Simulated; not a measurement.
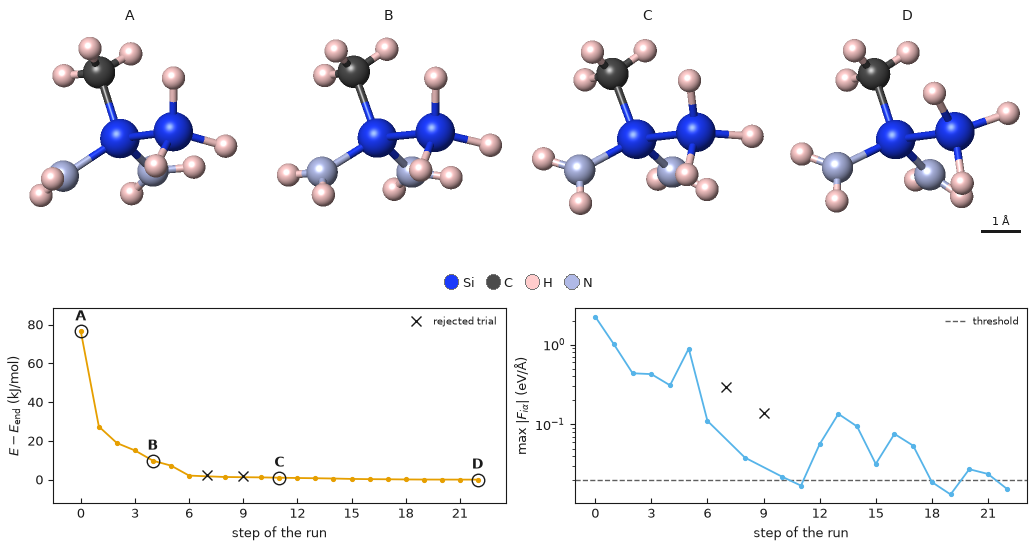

Frames of a relaxation of CH10N2Si2, marked on the history of the run. A ball-and-stick model, seen from a free direction.

The run prepares the start of a later molecular dynamics calculation, from a guessed geometry.

Computed with an electronic-structure code, RKS PBE-D4/6-31G. Set-up: no spin polarisation; force threshold 0.02 eV/Å; at most 40 steps.

Describe the path.

The atom that moves furthest after the best rigid fit is an H atom (1.29 Å). Largest moves by element: H 1.29 Å, N 0.26 Å, C 0.22 Å, Si 0.13 Å. Some distances before and after: Si–Si 2.218 → 2.372 Å, H–Si 1.460 → 1.518 Å, C–Si 1.870 → 1.915 Å, H–N 1.060 → 1.016 Å. Among the angles between lasting bonds that change: N–Si–N 109.5° → 117.3°, H–N–H 120.0° → 114.4°, C–Si–N 109.5° → 104.3°. Among other motions, groups turn about N–Si by about 70°, N–Si by about 45°, Si–Si by about 40°. The energy falls by 76.4 kJ/mol in 20 accepted moves (22 points after the start). Largest force component: 2.2 eV/Å at the start, 0.016 eV/Å at the end. The line search rejected the trial steps at points 7, 9 of the run, counted from 0. The forces were under the threshold at step 11 (counted from 0), but the run went on from there. Cost: 87 s on 1 thread of Intel(R) Xeon(R) Platinum 8488C (Sapphire Rapids) (shared host), peak memory 0.17 GiB. From step 0 to 4: an H atom moves most (0.64 Å), energy −66.7 kJ/mol. From step 4 to 11: an H atom moves most (0.53 Å), energy −8.76 kJ/mol. From step 11 to 22: an H atom moves most (0.60 Å), energy −0.99 kJ/mol.

```json
{"step": "0", "E − E(0), kJ/mol": "0.00", "largest force component, eV/Å": "2.2367", "note": ""}
{"step": "1", "E − E(0), kJ/mol": "-49.04", "largest force component, eV/Å": "1.0073", "note": ""}
{"step": "2", "E − E(0), kJ/mol": "-57.56", "largest force component, eV/Å": "0.4371", "note": ""}
{"step": "3", "E − E(0), kJ/mol": "-61.38", "largest force component, eV/Å": "0.4268", "note": ""}
{"step": "4", "E − E(0), kJ/mol": "-66.67", "largest force component, eV/Å": "0.3091", "note": ""}
{"step": "5", "E − E(0), kJ/mol": "-69.20", "largest force component, eV/Å": "0.8911", "note": ""}
{"step": "6", "E − E(0), kJ/mol": "-74.34", "largest force component, eV/Å": "0.1109", "note": ""}
{"step": "7", "E − E(0), kJ/mol": "-73.97", "largest force component, eV/Å": "0.2986", "note": "rejected"}
{"step": "8", "E − E(0), kJ/mol": "-75.07", "largest force component, eV/Å": "0.0385", "note": ""}
{"step": "9", "E − E(0), kJ/mol": "-74.75", "largest force component, eV/Å": "0.1406", "note": "rejected"}
{"step": "10", "E − E(0), kJ/mol": "-75.26", "largest force component, eV/Å": "0.0221", "note": ""}
{"step": "11", "E − E(0), kJ/mol": "-75.43", "largest force component, eV/Å": "0.0172", "note": ""}
{"step": "12", "E − E(0), kJ/mol": "-75.58", "largest force component, eV/Å": "0.0566", "note": ""}
{"step": "13", "E − E(0), kJ/mol": "-75.70", "largest force component, eV/Å": "0.1356", "note": ""}
{"step": "14", "E − E(0), kJ/mol": "-75.85", "largest force component, eV/Å": "0.0944", "note": ""}
{"step": "15", "E − E(0), kJ/mol": "-76.06", "largest force component, eV/Å": "0.0321", "note": ""}
{"step": "16", "E − E(0), kJ/mol": "-76.17", "largest force component, eV/Å": "0.0762", "note": ""}
{"step": "17", "E − E(0), kJ/mol": "-76.24", "largest force component, eV/Å": "0.0543", "note": ""}
{"step": "18", "E − E(0), kJ/mol": "-76.33", "largest force component, eV/Å": "0.0190", "note": ""}
{"step": "19", "E − E(0), kJ/mol": "-76.38", "largest force component, eV/Å": "0.0133", "note": ""}
{"step": "20", "E − E(0), kJ/mol": "-76.40", "largest force component, eV/Å": "0.0275", "note": ""}
{"step": "21", "E − E(0), kJ/mol": "-76.41", "largest force component, eV/Å": "0.0240", "note": ""}
{"step": "22", "E − E(0), kJ/mol": "-76.42", "largest force component, eV/Å": "0.0157", "note": ""}
```

Limits of the set-up: the basis has no polarisation functions, which atoms past neon need.
